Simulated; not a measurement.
A ladder of methods for AlHBr (SMILES [AlH][Br])

The species is AlHBr (3 atoms), meant as a doublet with charge 0. SMILES: `[AlH][Br]`. The coordinates come from a PBE0-D4/def2-TZVP relaxation.

```xyz
3

Al   -0.2967   -0.6280   -0.2391
Br    1.5845    0.0086    0.8711
H    -1.2989    0.5546   -0.6453
```

Quantity: the energy change with the Al1–Br2 bond stretched from 2.275 to 2.844 Å, in eV. The values are calculated.

| level | kind | program | value (eV) | less FCI/STO-3G | CPU time (all runs) |
| --- | --- | --- | --- | --- | --- |
| UHF/STO-3G | Hartree–Fock | unnamed code | 1.86 | +0.13 | 0.46 s |
| UB3LYP/STO-3G | global hybrid | unnamed code | 1.52 | -0.21 | 4.3 s |
| UBHLYP/STO-3G | global hybrid | unnamed code | 1.69 | -0.04 | 4 s |
| UHSE06/STO-3G | range-separated hybrid | unnamed code | 1.66 | -0.07 | 5.3 s |
| RPA@PBE/STO-3G | RPA | unnamed code | 1.42 | -0.31 | 7.5 s |
| UMP2/STO-3G | perturbation theory | unnamed code | 1.83 | +0.10 | 0.59 s |
| UCCSD(T)/STO-3G | coupled cluster or CI | unnamed code | 1.73 | 0.00 | 1.2 s |
| UCCSD/STO-3G | coupled cluster or CI | unnamed code | 1.73 | 0.00 | 1.1 s |
| FCI/STO-3G | exact in the basis | unnamed code | 1.73 | 0.00 | 2.4 s |

FCI/STO-3G is exact within its basis and frozen core, so for wave-function methods in that basis the difference is their error; functionals converge differently with the basis, so for them it is only a difference. All-electron rows without a relativistic Hamiltonian named are non-relativistic. The first shape isn't each level's own minimum. The values span 1.42 to 1.86 eV. All rows use very small basis sets, so none should be taken for the real molecule's value. In the correlated wave-function rows the outer d shell of Br is correlated, in sets not made for it. Times are those of the runs behind each value, whatever else they computed, on shared processors: orders of magnitude only.

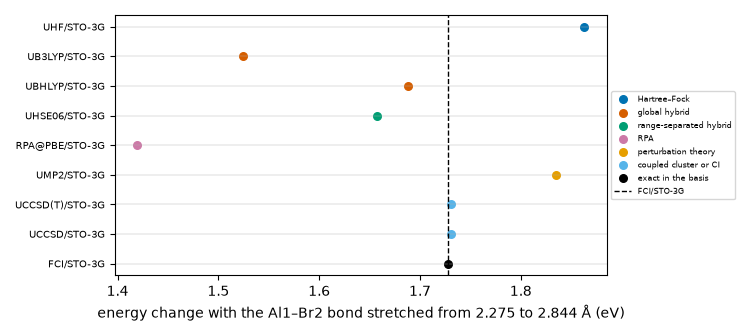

The values of the table, level by level.

Hardware for the timed runs behind this: one thread of Arm Neoverse V1. The hosts were shared with other jobs. The program was a development build.
